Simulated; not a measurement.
# Calculations on SiH2ClF

### Relaxation

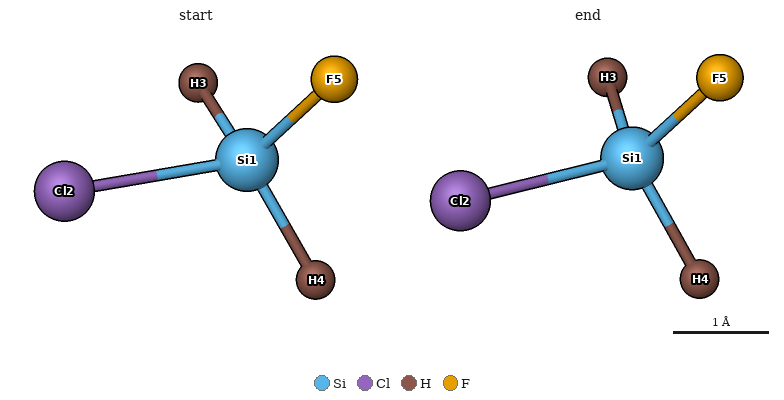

The structure of SiH₂ClF before (left) and after (right) a relaxation, at one scale.

A ball-and-stick model, seen at a tilt.

The run was meant to prepare an end point of a later path (reaction) calculation, from a guessed geometry; whether the relaxed structure still is that end point isn't judged here.

All numbers below come from RKS BLYP-D4/def2-SVP. Set-up: no spin polarisation; force threshold 0.03 eV/Å; at most 50 steps.

Question: Describe what moved and what it gained.

Answer: The energy falls by 4.33 kcal/mol in 3 geometry steps. Largest force component: 1 eV/Å at the start, 0.014 eV/Å at the end. H3 moves most after the best rigid fit: 0.22 Å. Largest moves by element: H 0.22 Å, Cl 0.17 Å, Si 0.07 Å, F 0.07 Å. Among the contacts that change: Si1–H3 1.459 → 1.492 Å, Si1–Cl2 2.098 → 2.075 Å. Bond angles that change, for instance: Cl2–Si1–H3 92.5° → 109.1°, H3–Si1–H4 118.5° → 113.2°, H3–Si1–F5 113.0° → 108.3°. The run took 5.6 s on 1 thread of Arm Neoverse V2 (shared host), peak memory 0.12 GiB.

### Relaxation

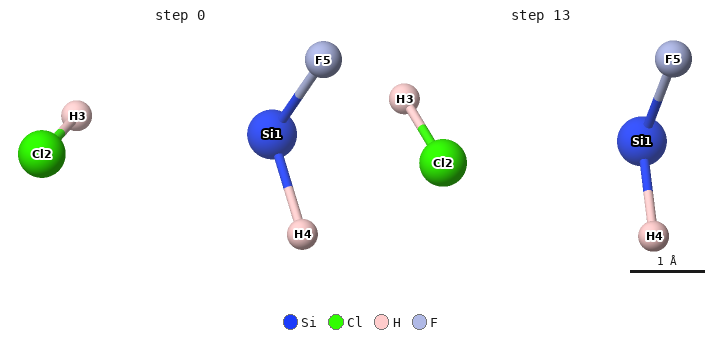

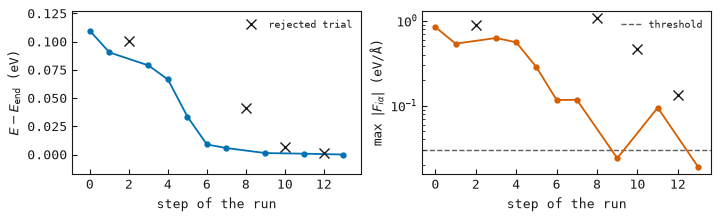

First and last geometry of a relaxation of SiH2ClF, with the history of the run. A ball-and-stick model, seen face on.

The run was meant to prepare an end point of a later path (reaction) calculation, from a guessed geometry; whether the relaxed structure still is that end point isn't judged here.

All numbers below come from an electronic-structure code, RKS BLYP-D4/def2-SVP.

Input file:
```yaml
crystal:
  periodic: [false, false, false]
  atoms:
    - { symbol: Si, position_ang: [-0.101116, 0.008875, -0.80782] }
    - { symbol: Cl, position_ang: [1.685212, 0.130062, 1.994234] }
    - { symbol: H, position_ang: [2.066305, -0.112785, 0.730773] }
    - { symbol: H, position_ang: [-1.051462, 1.143068, -0.321254] }
    - { symbol: F, position_ang: [-1.108339, -1.27522, -0.541233] }
basis:
  gaussian: { orbitals: def2-SVP }
hamiltonian:
  xc: blyp
  dispersion: d4
relax:
  f_tol: 0.03
  max_steps: 50
```

Launched with:
```bash
dft run input.yaml --threads 1 --pin off --max-ram 2048MiB --backend cpu --events-out ev --progress --plain --runs-dir out
```

Question: What do the curves and the structures tell?

Answer: It converged. Cl2 moves most after the best rigid fit: 0.61 Å. Largest moves by element: Cl 0.61 Å, H 0.51 Å, Si 0.17 Å, F 0.14 Å. Near-neighbour distances that change, for instance: Si1–Cl2 3.325 → 2.878 Å, Cl2–H3 1.342 → 1.304 Å, Si1–F5 1.654 → 1.662 Å, Si1–H4 1.558 → 1.562 Å. The energy falls by 0.110 eV in 9 accepted moves (13 points after the start). Largest force component: 0.84 eV/Å at the start, 0.019 eV/Å at the end. The line search rejected the trial steps at points 2, 8, 10, 12 of the run, counted from 0. The forces were under the threshold at step 9 (counted from 0), but the run went on from there.

Limits of the set-up: the start holds two separate molecules, 2.7 Å apart at their closest, whose relative position is a soft coordinate.

### Path

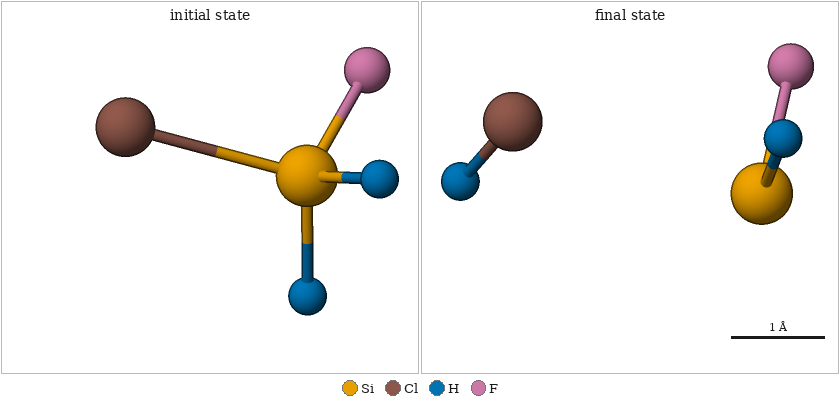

The two relaxed end points of a path for SiH2ClF. A ball-and-stick model, seen at a tilt.

Theory: RKS BLYP-D4/def2-SVP.

Set-up: 7 movable images; climbing image; force threshold 0.05 eV/Å; iteration limit 60.

Start:
```xyz
5

Si    0.2999    0.0190    0.0942
Cl    0.6718   -0.0003    2.1360
H     1.5988   -0.0252   -0.6376
H    -0.5236    1.2164   -0.2408
F    -0.5563   -1.3159   -0.2971
```

End:
```xyz
5

Si   -0.3251    0.1927   -0.8359
Cl    1.4697    0.2010    1.4135
H     2.4862   -0.2990    0.7686
H    -1.1395    1.0757    0.1621
F    -1.0008   -1.2765   -0.4536
```

Q: What barrier does the band find between them, and by what path?

A: The highest point, image 4, lies 2.75 eV above the start and 0.14 eV above the end; the end is at +2.61 eV relative to the start. Breaking: Si1–Cl2 (2.08 → 2.69 at the top → 2.88 Å), Si1–H3 (1.49 → 1.71 at the top → 3.27 Å). Forming: Cl2–H3 (2.92 → 1.53 at the top → 1.30 Å). The band converged in 10 iterations, with a climbing image at the top.

Energies of the converged images:

```tsv
image	path (Å)	E (eV)
0	0.00	0.000
1	0.39	0.246
2	0.77	1.156
3	1.16	2.370
4	1.54	2.754
5	1.92	2.700
6	2.29	2.679
7	2.67	2.633
8	3.04	2.612
```

The geometry at the top of the path:

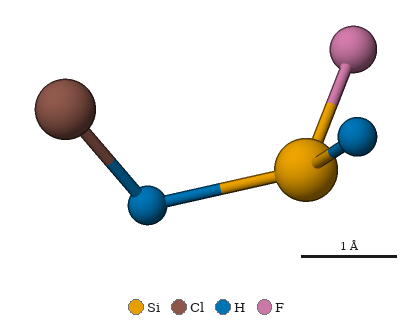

Cost: 73 s on 1 thread of Arm Neoverse V2, on a shared host, peak memory 0.1 GiB.
